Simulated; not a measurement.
# Ba₂Sn: crystal structure

Ba₂Sn (space group Pn3̄m, No. 224), a = 7.469 Å. Cell and atoms were relaxed with PBEsol.

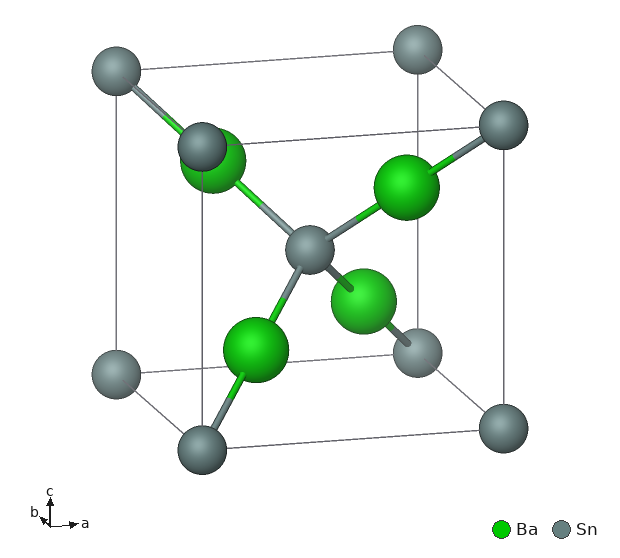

Thin lines mark the conventional cell.

Around each Ba lie two Sn, in a straight line, 3.23 Å away. Around each Sn lie four Ba, at the corners of a regular tetrahedron, 3.23 Å away.

With 2 formula units in a cell of 416.7 Å³ the density is 3.13 g/cm³. This arrangement was built for the calculation; it isn't taken from a measured crystal.

Measured cost: 13 s on 8 threads of Arm Neoverse N1, shared host (cell relaxation, PBEsol, Ba2Sn, 6 atoms, k-mesh 4×4×4, cutoff 420 eV).
